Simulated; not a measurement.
System: MoSeS (2H monolayer).

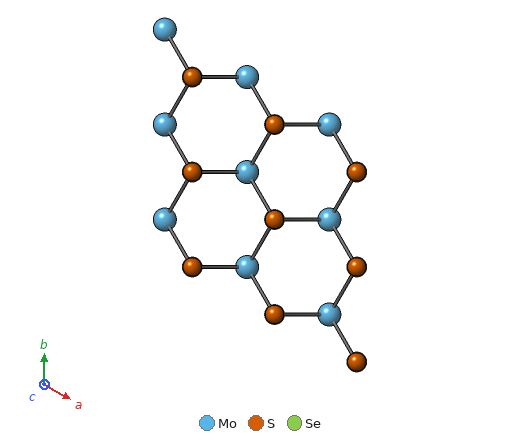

The structure (molybdenum blue, sulfur orange, selenium green). 3×3×1 cells are drawn.

The cell holds 3 atoms: 1 Mo, 1 S and 1 Se. Cell: a = 3.217 Å, b = 3.217 Å, c = 29.700 Å, α = 90.0°, β = 90.0°, γ = 120.0°. Vacuum lies along c.

```xyz
3
Lattice="3.2169 0.0000 0.0000 -1.6084 2.7859 0.0000 0.0000 0.0000 29.7000" Properties=species:S:1:pos:R:3
Mo    0.0000    1.8573   14.9378
S     1.6084    0.9286   16.4715
Se    1.6084    0.9286   13.2285
```

The structure was relaxed with PBE-D3(BJ). The runs that relaxed it are not among those shown.

Gaps computed with an electronic-structure code without a self-energy: PBE 1.67 eV and HSE06 2.14 eV.

**Question.** Estimate the G0W0@PBE gap with 9×9×1 mesh, 353 empty bands, screening to 70 eV, PAW set soft_1 files.

About 2.37 eV: on its mesh the run moves the gap from 1.67 eV by +0.70 eV. A band edge moves to another state on the way. Among the scalar-relativistic levels given, HSE06 is nearest (−0.23 eV). Bands and cutoff are finite, so the gap is not at the basis limit. The miss can reach some tenths of an eV and take either sign; the mesh is an error of its own. The mesh in the plane is coarse for a sheet; gap and any exciton binding can still move on denser ones. The many-body steps are scalar-relativistic: spin-orbit coupling is not in them.

Measured cost of the runs behind these results (MoSeS, 3 atoms, k-mesh 9×9×1, cutoff 420 eV), all on 1 × NVIDIA H100 80GB HBM3 (shared by up to 6 runs) with 2 threads of AMD EPYC 7R13 (Zen 3), shared host:

| run | level | empty bands | screening cutoff | frequencies | wall time |
| --- | --- | --- | --- | --- | --- |
| SCF and bands | PBE | – | – | – | 6.9 s |
| G0W0 | PBE | 353 | 70 eV | contour deformation | 52 s |
| SCF and bands | HSE06 | – | – | – | 34 s |

[Paths, hosts, dates, memory and timing lines, banners, echoed tables and standing remarks are left out of the program output.]

[Logs are printed without paths, hosts, clocks, repeated set-up lines and the standing remarks that a program may print on its own settings, such as how far it seeks lower states.]

[Runs of the session that timed out or met a known fault of the program may be left out.]

[Cells called generated may have been cut or substituted from an entry of the Crystallography Open Database or the Materials Project.]

[Hosts, paths, dates, database ids (printed as entryN), source tags and the programs' standing remarks are cut or masked in the printed files.]
